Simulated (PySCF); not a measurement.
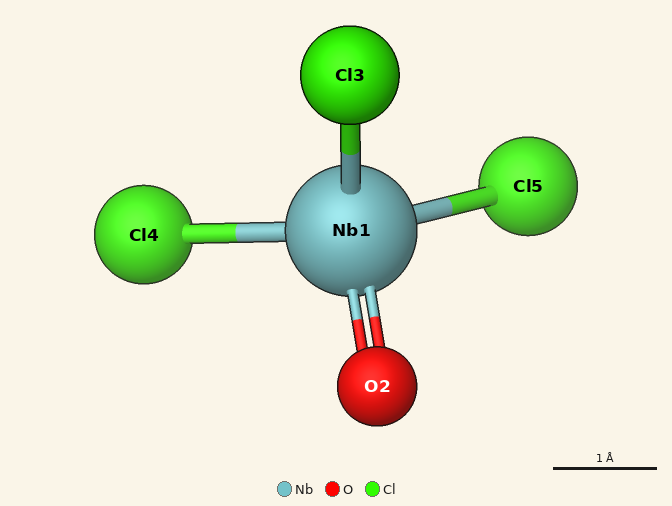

Atoms carry their numbers in the input. The species is neutral and a spin singlet. Computed geometry: PBE0-D3(BJ)/def2-SVP optimisation. No frequency run is at hand to confirm it as a minimum.

### Describe the coordination of atom 1.

Nb1 has 4 neighbours (O2 at 1.67, Cl3 at 2.28, Cl4 at 2.28, Cl5 at 2.28 Å); the arrangement is tetrahedral.

The PBE0-D3(BJ)/def2-SVP geometry optimisation behind this (5 atoms in its input) took 25 s of wall time on one thread (processor not recorded).
